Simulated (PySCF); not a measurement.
Input

```
{"job": {"kind": "uv", "xc": "PBE0", "basis": "def2-SVPD", "nstates": 8, "ntriplets": 3}, "charge": 0, "multiplicity": 1}
As     2.158822     0.111860    -0.791146
Si     0.715852    -1.079082     0.594661
C     -0.977260    -0.247402     0.500830
C     -1.052806     1.225552     0.224407
C     -1.456321     0.253289    -0.831248
H      2.659583     0.967892     0.335154
H      3.284680    -0.842840    -0.547715
H      0.557518    -2.469918     0.129206
H      1.102849    -1.148299     2.015019
H     -1.744807    -0.641485     1.154966
H     -0.121682     1.767365     0.086051
H     -1.820668     1.809521     0.710592
H     -0.801732     0.129970    -1.687695
H     -2.504707     0.163104    -1.075171
```

Launched as:

```sh
OMP_NUM_THREADS=1 python probes_run.py task.json out
```

Geometry: GFN2-xTB.

All numbers below come from PBE0/def2-SVPD, SCF density, gas phase (PySCF).

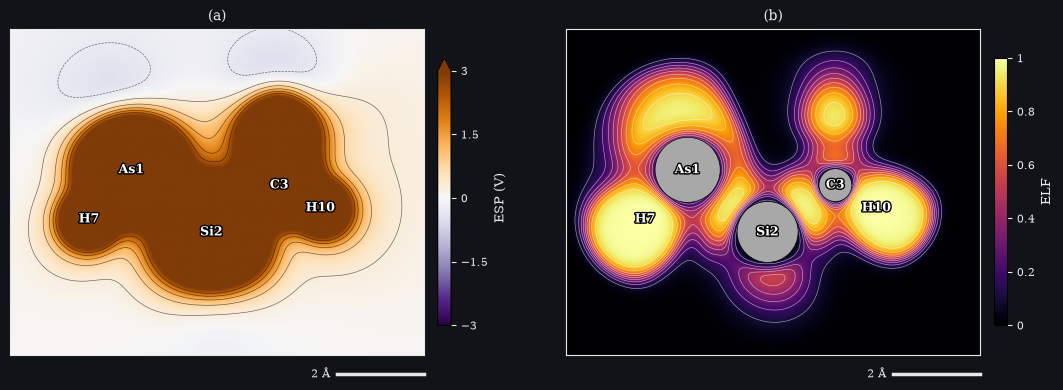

C3H9AsSi (SMILES [AsH2][SiH2]C1CC1). (a) molecular electrostatic potential; (b) ELF on the plane of atoms Si2, C3 and H10. Grey discs cover the atomic cores in the ELF map.

What do the fields say about this system?

The section cuts through As, Si, C and H sites.
C–Si (1.89 Å): the ELF peaks at about 0.95 between the atoms: a shared electron pair.
Si–As (2.33 Å): the ELF peaks at about 0.95 between the atoms; a shared electron pair.
C–H (1.08 Å): the ELF climbs to about 1 towards the hydrogen, as it does in any bond to H; an ordinary covalent bond to hydrogen.
As–H (1.50 Å): the ELF climbs to about 1 towards the hydrogen.
The ELF also peaks beside As1, away from the bonds: lone-pair regions.
Outside the dense part of the molecule the potential is most negative (−0.4 V) near C4, which lies off the plane.

Cost: the TDDFT PBE0/def2-SVPD run behind this (14 atoms in its input) took 35 s of wall time on one thread of Arm Neoverse V1, with a peak memory of 0.85 GiB. The host was shared with other jobs, which can slow a run.
